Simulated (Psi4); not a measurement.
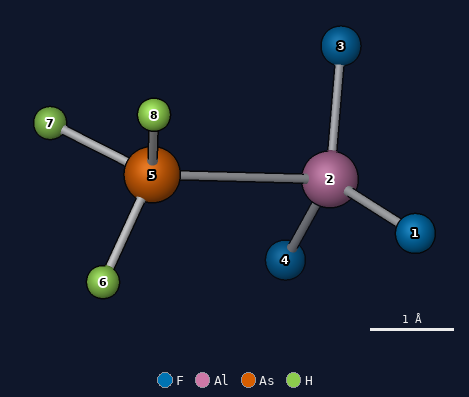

The structure (ball-and-stick view, seen at a tilt; atoms are numbered from 1 in the order of the input). Sticks mark near contacts.

## Single-point calculation, with input and output: AlAsH₃F₃

- system: AlAsH₃F₃, SMILES [F][Al-]([F])([F])[AsH3+]
- method: MP2/def2-QZVPP, RHF (Psi4 1.11)

The geometry was optimised with PBE0/def2-TZVP.

**Input file (alasf3h3.dat)**
```
memory 3.3 GB

molecule system {
  0 1
  F      1.09446323    -2.67741500     3.54098960
  Al     1.44708235    -2.41955809     0.45336986
  F      4.20982415    -1.44362415    -0.61474492
  F     -0.20735776    -4.34602049    -1.35671564
  As    -1.12241039     1.67169897    -0.28245358
  H     -3.90995107     1.64677160     0.25920806
  H     -1.19484359     2.77023456    -2.90053496
  H     -0.41597029     4.01652595     1.15554674
  units au
  symmetry c1
}

set basis def2-QZVPP
set scf_type df
set num_frozen_docc 17

e_tot, wfn = energy("mp2", return_wfn=True)
print_variables()
```

Hardware: 2 threads of Intel Xeon (Granite Rapids), 64 GiB of memory available, shared host.

Run as:
```bash
psi4 alasf3h3.dat alasf3h3.out -n 2
```

**Log**
```
Psi4 1.11 release

   => Loading Basis Set <=

    Name: DEF2-QZVPP
    Role: ORBITAL
    Keyword: BASIS

         ---------------------------------------------------------
                                   SCF
                              RHF Reference
                        2 Threads,   3147 MiB Core
         ---------------------------------------------------------

  ==> Geometry <==

    Molecular point group: c1
    Full point group: C1

    Geometry (in Bohr), charge = 0, multiplicity = 1:

       Center              X                  Y                   Z               Mass
    ------------   -----------------  -----------------  -----------------  -----------------
         F            0.809008858490    -2.106780748535     3.421228822500    18.998403162730
         AL           1.161627978490    -1.848923838535     0.333609082500    26.981538530000
         F            3.924369778490    -0.872989898535    -0.734505697500    18.998403162730
         F           -0.492812131510    -3.775386238535    -1.476476417500    18.998403162730
         AS          -1.407864761510     2.242333221465    -0.402214357500    74.921594570000
         H           -4.195405441510     2.217405851465     0.139447282500     1.007825032230
         H           -1.480297961510     3.340868811465    -3.020295737500     1.007825032230
         H           -0.701424661510     4.587160201465     1.035785962500     1.007825032230

  Running in c1 symmetry.

  Rotational constants: A =      0.10752  B =      0.04269  C =      0.04268 [cm^-1]
  Rotational constants: A =   3223.34931  B =   1279.70733  C =   1279.38598 [MHz]
  Nuclear repulsion =  441.679041922247904

  Charge       = 0
  Multiplicity = 1
  Electrons    = 76
  Nalpha       = 38
  Nbeta        = 38

  ==> Algorithm <==

  SCF Algorithm Type is DF.
  DIIS enabled.
  MOM disabled.
  Fractional occupation disabled.
  Guess Type is SAD.
  Energy threshold   = 1.00e-08
  Density threshold  = 1.00e-08
  Integral threshold = 1.00e-12

  ==> Primary Basis <==

  Basis Set: DEF2-QZVPP
    Blend: DEF2-QZVPP
    Number of shells: 130
    Number of basis functions: 420
    Number of Cartesian functions: 518
    Spherical Harmonics?: true
    Max angular momentum: 4

   => Loading Basis Set <=

    Name: (DEF2-QZVPP AUX)
    Role: JKFIT
    Keyword: DF_BASIS_SCF

  ==> Integral Setup <==

  DFHelper Memory: AOs need 0.785 GiB; user supplied 2.305 GiB.
  SCF_SUBTYPE=INCORE selected. In-core MEM_DF algorithm will be used.
  Using in-core AOs.

  ==> MemDFJK: Density-Fitted J/K Matrices <==

    J tasked:                   Yes
    K tasked:                   Yes
    wK tasked:                   No
    Memory [MiB]:              2360
    Algorithm:                 Core
    Schwarz Cutoff:           1E-12
    Mask sparsity (%):      17.6156
    Fitting Condition:        1E-10

   => Auxiliary Basis Set <=

  Basis Set: (DEF2-QZVPP AUX)
    Blend: DEF2-UNIVERSAL-JKFIT
    Number of shells: 191
    Number of basis functions: 679
    Number of Cartesian functions: 865
    Spherical Harmonics?: true
    Max angular momentum: 5

  Minimum eigenvalue in the overlap matrix is 2.1041219789E-04.
  Reciprocal condition number of the overlap matrix is 2.8443085728E-05.
    Using symmetric orthogonalization.

  ==> Pre-Iterations <==

  SCF Guess: Superposition of Atomic Densities via on-the-fly atomic UHF (no occupation information).

   -------------------------
    Irrep   Nso     Nmo
   -------------------------
     A        420     420
   -------------------------
    Total     420     420
   -------------------------

  ==> Iterations <==

                           Total Energy        Delta E     RMS |[F,P]|

   @DF-RHF iter SAD: -2771.57322630594126   -2.77157e+03   0.00000e+00
   @DF-RHF iter   1: -2775.37413303631365   -3.80091e+00   7.32768e-03 ADIIS/DIIS
   @DF-RHF iter   2: -2775.96681576336096   -5.92683e-01   6.13514e-03 ADIIS/DIIS
   @DF-RHF iter   3: -2776.63854867755526   -6.71733e-01   2.11706e-04 ADIIS/DIIS
   @DF-RHF iter   4: -2776.64238035304470   -3.83168e-03   8.76225e-05 DIIS
   @DF-RHF iter   5: -2776.64295843672153   -5.78084e-04   2.78931e-05 DIIS
   @DF-RHF iter   6: -2776.64305697119516   -9.85345e-05   7.28465e-06 DIIS
   @DF-RHF iter   7: -2776.64306527692042   -8.30573e-06   1.63721e-06 DIIS
   @DF-RHF iter   8: -2776.64306564895742   -3.72037e-07   2.68026e-07 DIIS
   @DF-RHF iter   9: -2776.64306566154937   -1.25920e-08   5.14609e-08 DIIS
   @DF-RHF iter  10: -2776.64306566216328   -6.13909e-10   1.38145e-08 DIIS
   @DF-RHF iter  11: -2776.64306566220694   -4.36557e-11   2.88849e-09 DIIS
  Energy and wave function converged.

  ==> Post-Iterations <==

    Orbital Energies [Eh]
    ---------------------

    Doubly Occupied:

       1A   -432.644894     2A    -58.487622     3A    -56.369198
       4A    -50.214514     5A    -50.214513     6A    -50.213817
       7A    -26.239545     8A    -26.239525     9A    -26.239488
      10A     -8.090812    11A     -5.945929    12A     -5.945928
      13A     -5.943088    14A     -4.896957    15A     -3.214996
      16A     -3.213738    17A     -3.213734    18A     -2.180284
      19A     -2.180281    20A     -2.175726    21A     -2.175721
      22A     -2.173692    23A     -1.536618    24A     -1.524587
      25A     -1.524536    26A     -0.902904    27A     -0.696265
      28A     -0.651706    29A     -0.651664    30A     -0.633042
      31A     -0.618783    32A     -0.618753    33A     -0.609804
      34A     -0.609726    35A     -0.592657    36A     -0.568795
      37A     -0.568661    38A     -0.469143

    Virtual:

      39A      0.061381    40A      0.084581    41A      0.084777
      42A      0.093662    43A      0.106860    44A      0.106907
      45A      0.140287    46A      0.177628    47A      0.183949
      48A      0.184326    49A      0.215198    50A      0.215341
      51A      0.245255    52A      0.265488    53A      0.310960
      54A      0.311242    55A      0.323789    56A      0.324098
      57A      0.350386    58A      0.350721    59A      0.376229
      60A      0.379501    61A      0.416398    62A      0.434161
      63A      0.435347    64A      0.490173    65A      0.519055
      66A      0.519735    67A      0.547518    68A      0.548547
      69A      0.553569    70A      0.553620    71A      0.611014
      72A      0.616181    73A      0.616396    74A      0.639911
      75A      0.645641    76A      0.646027    77A      0.682745
      78A      0.689760    79A      0.704581    80A      0.704591
      81A      0.732305    82A      0.732611    83A      0.757280
      84A      0.757718    85A      0.772206    86A      0.791705
      87A      0.791840    88A      0.830108    89A      0.845948
      90A      0.847160    91A      0.885488    92A      0.910308
      93A      0.927288    94A      0.928461    95A      0.991338
      96A      1.020431    97A      1.020544    98A      1.069498
      99A      1.104662   100A      1.104925   101A      1.146907
     102A      1.154612   103A      1.155097   104A      1.164981
     105A      1.176336   106A      1.177838   107A      1.222197
     108A      1.316179   109A      1.316732   110A      1.340098
     111A      1.341769   112A      1.341975   113A      1.384384
     114A      1.385100   115A      1.407929   116A      1.411499
     117A      1.412702   118A      1.503082   119A      1.503627
     120A      1.509989   121A      1.534424   122A      1.535286
     123A      1.550440   124A      1.555941   125A      1.678377
     126A      1.717370   127A      1.718909   128A      1.739296
     129A      1.763968   130A      1.767162   131A      1.767372
     132A      1.802066   133A      1.803096   134A      1.848178
     135A      1.848738   136A      1.882002   137A      1.940653
     138A      1.942971   139A      1.943512   140A      1.970512
     141A      1.970882   142A      2.000368   143A      2.024423
     144A      2.026023   145A      2.026102   146A      2.083934
     147A      2.084071   148A      2.093730   149A      2.101672
     150A      2.121686   151A      2.125084   152A      2.126314
     153A      2.155042   154A      2.155447   155A      2.254003
     156A      2.254441   157A      2.286115   158A      2.298501
     159A      2.339319   160A      2.344027   161A      2.344837
     162A      2.359809   163A      2.374652   164A      2.376996
     165A      2.453405   166A      2.474460   167A      2.531917
     168A      2.533483   169A      2.559226   170A      2.566696
     171A      2.566716   172A      2.572852   173A      2.642636
     174A      2.642987   175A      2.649540   176A      2.651165
     177A      2.718815   178A      2.751899   179A      2.752511
     180A      2.790042   181A      2.824798   182A      2.826388
     183A      2.828617   184A      2.886850   185A      2.894332
     186A      2.895731   187A      2.918260   188A      3.008080
     189A      3.008885   190A      3.075639   191A      3.077120
     192A      3.127852   193A      3.138650   194A      3.189674
     195A      3.207098   196A      3.207488   197A      3.255054
     198A      3.255819   199A      3.339323   200A      3.340072
     201A      3.377585   202A      3.377960   203A      3.446003
     204A      3.527112   205A      3.528692   206A      3.548026
     207A      3.704165   208A      3.726333   209A      3.727240
     210A      3.811354   211A      4.086402   212A      4.086754
     213A      4.277409   214A      4.430892   215A      4.433224
     216A      4.433451   217A      4.483922   218A      4.484354
     219A      4.527383   220A      4.528852   221A      4.573181
     222A      4.577198   223A      4.577554   224A      4.602470
     225A      4.621935   226A      4.622012   227A      4.661565
     228A      4.666823   229A      4.667839   230A      4.696700
     231A      4.746156   232A      4.746533   233A      4.854840
     234A      4.925930   235A      4.926118   236A      4.954759
     237A      4.971267   238A      4.971471   239A      4.990445
     240A      5.148757   241A      5.238996   242A      5.239217
     243A      5.280790   244A      5.416482   245A      5.416678
     246A      5.660349   247A      5.661310   248A      5.733975
     249A      5.751761   250A      5.804014   251A      5.804256
     252A      5.934931   253A      5.935398   254A      5.977145
     255A      6.017611   256A      6.035645   257A      6.043750
     258A      6.043863   259A      6.065135   260A      6.065346
     261A      6.104553   262A      6.164728   263A      6.204578
     264A      6.204739   265A      6.275121   266A      6.275384
     267A      6.295250   268A      6.395221   269A      6.395876
     270A      6.397164   271A      6.407431   272A      6.435706
     273A      6.478370   274A      6.478898   275A      6.550092
     276A      6.550735   277A      6.620511   278A      6.620797
     279A      6.723724   280A      6.723987   281A      6.761243
     282A      6.809509   283A      6.870131   284A      6.870280
     285A      6.946085   286A      6.986846   287A      6.987019
     288A      7.061709   289A      7.084001   290A      7.093183
     291A      7.094238   292A      7.156588   293A      7.157165
     294A      7.306874   295A      7.762077   296A      7.829645
     297A      7.830267   298A      7.912301   299A      8.017391
     300A      8.017464   301A      8.079391   302A      8.079751
     303A      8.117865   304A      8.239888   305A      8.240465
     306A      8.333512   307A      8.408343   308A      8.422376
     309A      8.422493   310A      8.490442   311A      8.518892
     312A      8.519316   313A      8.521302   314A      8.651327
     315A      8.694286   316A      8.694517   317A      8.892837
     318A      8.925205   319A      8.925716   320A      8.964338
     321A      9.106282   322A      9.107688   323A      9.220304
     324A      9.220842   325A      9.272122   326A      9.275225
     327A      9.339028   328A      9.339238   329A     10.083359
     330A     10.084831   331A     10.442899   332A     12.029509
     333A     12.038256   334A     12.039343   335A     12.039377
     336A     12.043518   337A     12.043526   338A     12.044873
     339A     12.047290   340A     12.047302   341A     12.048850
     342A     12.048875   343A     12.050800   344A     12.055848
     345A     12.055948   346A     12.058674   347A     12.065427
     348A     12.076423   349A     12.076512   350A     12.080643
     351A     12.080834   352A     12.083328   353A     12.094356
     354A     12.094506   355A     12.105819   356A     12.122158
     357A     12.157720   358A     12.157784   359A     12.785803
     360A     12.786360   361A     12.990371   362A     13.873821
     363A     15.322179   364A     15.335426   365A     15.335514
     366A     15.357368   367A     15.357405   368A     15.365358
     369A     15.394993   370A     15.395223   371A     15.464860
     372A     15.491664   373A     15.492015   374A     15.552391
     375A     15.620984   376A     15.643157   377A     15.643304
     378A     15.650450   379A     15.650959   380A     15.669753
     381A     15.758152   382A     15.758696   383A     15.839009
     384A     16.338580   385A     16.338923   386A     16.456623
     387A     16.703086   388A     16.703489   389A     16.708076
     390A     16.770100   391A     16.770657   392A     16.790411
     393A     17.052796   394A     17.064668   395A     17.065068
     396A     17.091337   397A     17.091512   398A     17.133588
     399A     17.262533   400A     17.369630   401A     17.369744
     402A     23.323567   403A     28.927858   404A     29.013411
     405A     29.013513   406A     29.051863   407A     29.196608
     408A     29.197107   409A     29.320516   410A     47.697305
     411A     55.736368   412A     55.736556   413A     55.766080
     414A     74.478826   415A    247.477266   416A    258.519828
     417A    288.983965   418A    288.984153   419A    289.016904
     420A   1437.959213

    Final Occupation by Irrep:
              A
    DOCC [    38 ]
    NA   [    38 ]
    NB   [    38 ]

  @DF-RHF Final Energy: -2776.64306566220694

   => Energetics <=

    Nuclear Repulsion Energy =            441.6790419222479045
    One-Electron Energy =               -4754.6609269908676652
    Two-Electron Energy =                1536.3388194064125400
    Total Energy =                      -2776.6430656622069364

Computation Completed

Properties will be evaluated at   0.000000,   0.000000,   0.000000 [a0]

Properties computed using the SCF density matrix

 Multipole Moments:

 ------------------------------------------------------------------------------------
     Multipole            Electronic (a.u.)      Nuclear  (a.u.)        Total (a.u.)
 ------------------------------------------------------------------------------------

 L = 1.  Multiply by 2.5417464519 to convert [e a0] to [Debye]
 Dipole X            :         -1.5865868            0.4295971           -1.1569898
 Dipole Y            :          2.5345862           -0.6899907            1.8445955
 Dipole Z            :         -0.4406766            0.1110021           -0.3296744
 Magnitude           :                                                    2.2022359

 ------------------------------------------------------------------------------------

	total time  =          9 seconds =       0.15 minutes

  //>>>>>>>>>>>>>>>>>>>>>>>>>>>>>>>>>>>//
  //               DFMP2               //
  //<<<<<<<<<<<<<<<<<<<<<<<<<<<<<<<<<<<//

   => Loading Basis Set <=

    Name: (DEF2-QZVPP AUX)
    Role: RIFIT
    Keyword: DF_BASIS_MP2

	 --------------------------------------------------------
	                          DF-MP2
	      2nd-Order Density-Fitted Moller-Plesset Theory
	              RMP2 Wavefunction,   2 Threads

	 --------------------------------------------------------

   => Auxiliary Basis Set <=

  Basis Set: (DEF2-QZVPP AUX)
    Blend: DEF2-QZVPP-RI
    Number of shells: 246
    Number of basis functions: 1056
    Number of Cartesian functions: 1451
    Spherical Harmonics?: true
    Max angular momentum: 6

	 --------------------------------------------------------
	                 NBF =   420, NAUX =  1056
	 --------------------------------------------------------
	   CLASS    FOCC     OCC    AOCC    AVIR     VIR    FVIR
	   PAIRS      17      38      21     382     382       0
	 --------------------------------------------------------

	-----------------------------------------------------------
	 ==================> DF-MP2 Energies <====================
	-----------------------------------------------------------
	 Reference Energy          =   -2776.6430656622069364 [Eh]
	 Singles Energy            =      -0.0000000000000000 [Eh]
	 Same-Spin Energy          =      -0.4139994293644065 [Eh]
	 Opposite-Spin Energy      =      -1.0641205318566613 [Eh]
	 Correlation Energy        =      -1.4781199612210678 [Eh]
	 Total Energy              =   -2778.1211856234281186 [Eh]
	-----------------------------------------------------------
	 ================> DF-SCS-MP2 Energies <==================
	-----------------------------------------------------------
	 SCS Same-Spin Scale       =       0.3333333333333333 [-]
	 SCS Opposite-Spin Scale   =       1.2000000000000000 [-]
	 SCS Same-Spin Energy      =      -0.1379998097881355 [Eh]
	 SCS Opposite-Spin Energy  =      -1.2769446382279936 [Eh]
	 SCS Correlation Energy    =      -1.4149444480161291 [Eh]
	 SCS Total Energy          =   -2778.0580101102232220 [Eh]
	-----------------------------------------------------------

	total time  =          5 seconds =       0.08 minutes

  Variable Map:
  ----------------------------------------------------------------------------
  "CURRENT CORRELATION ENERGY"           =>      -1.478119961221
  "CURRENT ENERGY"                       =>   -2778.121185623428
  "CURRENT REFERENCE ENERGY"             =>   -2776.643065662207
  "CUSTOM SCS-MP2 CORRELATION ENERGY"    =>      -1.414944448016
  "CUSTOM SCS-MP2 TOTAL ENERGY"          =>   -2778.058010110223
  "DD SOLVATION ENERGY"                  =>       0.000000000000
  "HF KINETIC ENERGY"                    =>    2776.511120946760
  "HF POTENTIAL ENERGY"                  =>   -5553.154186608966
  "HF TOTAL ENERGY"                      =>   -2776.643065662207
  "HF VIRIAL RATIO"                      =>       2.000047521767
  "MP2 CORRELATION ENERGY"               =>      -1.478119961221
  "MP2 DOUBLES ENERGY"                   =>      -1.478119961221
  "MP2 OPPOSITE-SPIN CORRELATION ENERGY" =>      -1.064120531857
  "MP2 SAME-SPIN CORRELATION ENERGY"     =>      -0.413999429364
  "MP2 SINGLES ENERGY"                   =>      -0.000000000000
  "MP2 TOTAL ENERGY"                     =>   -2778.121185623428
  "NUCLEAR REPULSION ENERGY"             =>     441.679041922248
  "ONE-ELECTRON ENERGY"                  =>   -4754.660926990868
  "PCM POLARIZATION ENERGY"              =>       0.000000000000
  "PE ENERGY"                            =>       0.000000000000
  "SCF ITERATION ENERGY"                 =>   -2776.643065662207
  "SCF ITERATIONS"                       =>      11.000000000000
  "SCF TOTAL ENERGY"                     =>   -2776.643065662207
  "SCS-MP2 CORRELATION ENERGY"           =>      -1.414944448016
  "SCS-MP2 TOTAL ENERGY"                 =>   -2778.058010110223
  "TWO-ELECTRON ENERGY"                  =>    1536.338819406413

  Array Variable Map:
  ----------------------------------------------------------------------------
  "CURRENT DIPOLE"                       =>      -1.156989752218 ... -0.329674438864 1 by 3
  "SCF DIPOLE"                           =>      -1.156989752218 ... -0.329674438864 1 by 3
  "SCF TOTAL ENERGIES"                   =>   -2771.573226305941 ... -2776.643065662207 1 by 12

    Psi4 run time: 0:00:13.66
```

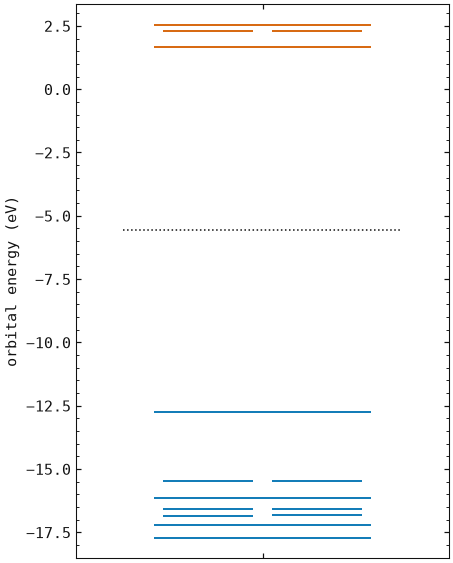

Orbital energies near the frontier (SCF reference); the dotted line parts filled from empty levels, and levels within 0.02 eV of each other stand side by side. Highest filled −12.77 eV, lowest empty 1.67 eV, 14.44 eV apart.

**Results in brief**

| quantity | value |
| --- | --- |
| outcome | converged |
| total energy | −2778.121186 hartree |
| SCF energy | −2776.643066 hartree |
| MP2 energy | −2778.121186 hartree |
| correlation energy | −1.478120 hartree |
| basis functions | 420 |
| HOMO of the SCF reference | −12.77 eV |
| LUMO of the SCF reference | 1.67 eV |
| wall time | 15 s (CPU time 25 s) |
| peak memory | 1.9 GiB |
